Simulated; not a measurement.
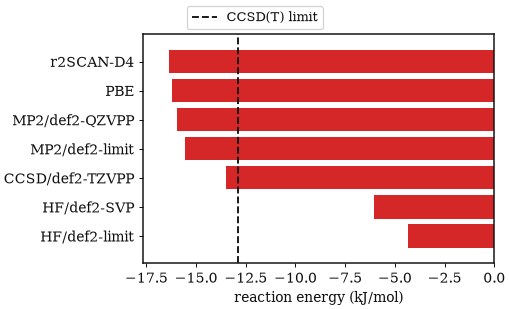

Electronic reaction energy of InN₂H₅ ([NH2][InH][NH2]) + C₃H₈CdO₂ (CC(C)[O][Cd][OH]) → InNH₄O ([NH2][InH][OH]) + C₃H₉CdNO (CC(C)[O][Cd][NH2]) (SMILES in brackets) at several levels (functionals in def2-TZVPP unless a basis is named), isolated molecules at PBE0-D4 triple-zeta geometries, minima by their frequencies, no zero-point or thermal terms. The line is frozen-core CCSD(T) at the basis limit (MP2 extrapolated from triple and quadruple zeta, plus CCSD(T) less MP2 in a smaller set). No dispersion term is added to PBE. The distance of MP2/def2-QZVPP, CCSD/def2-TZVPP and HF/def2-SVP to the limit includes basis error. Core potentials past Kr.

Which level comes closest to the line (CCSD(T) limit), and which misses most?

Answer. Closest CCSD/def2-TZVPP (−13.5 kJ/mol), against −12.9 kJ/mol; farthest HF/def2-limit (−4.4 kJ/mol).

What range do the values span, the line included?

Answer. From −16.4 kJ/mol (r2SCAN-D4) to −4.4 kJ/mol (HF/def2-limit).

Caveats: outer-core shells are correlated without core-valence functions, which makes the correlated values less sure; spin-orbit coupling is left out, and with In it can shift these values; one conformer of each flexible molecule.
